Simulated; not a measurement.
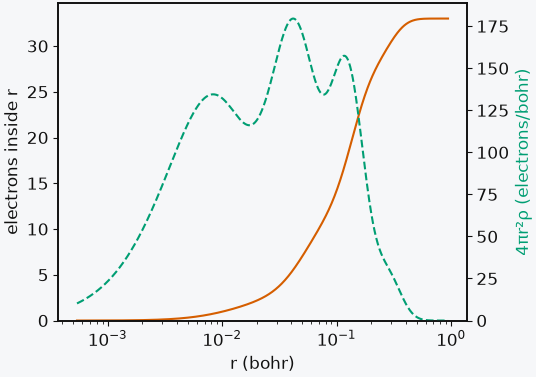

The Np⁶⁰⁺ ion; electrons: [Ar] 3d10 4s2 4p1 4d2 (high spin). Method: scalar-relativistic Kohn-Sham, exchange-only PBE, spin-polarised, spherical densities, finite nucleus; computed with the in-house radial solver.

```
Z 93
configuration [Ar] 3d10 4s2 4p1 4d2
relativity scalar-relativistic
functional pbe,
spin polarised
nucleus finite rms 5.7436 fm
c 137.035999084
```

The plot shows the number of electrons inside radius r (solid) and the radial density 4πr²ρ (dashed).

Question: What does the plot show?

Answer: The count levels off at 33 electrons. Half of them lie within 0.115 bohr, 90 % within 0.274 bohr and 99 % within 0.439 bohr. The radial density has minima at 0.0172 and 0.0768 bohr, where the count stands at 1.9 and 11.0; these part the shells that the density resolves.

The run behind this took 0.18 s of wall time on one thread (processor not recorded).
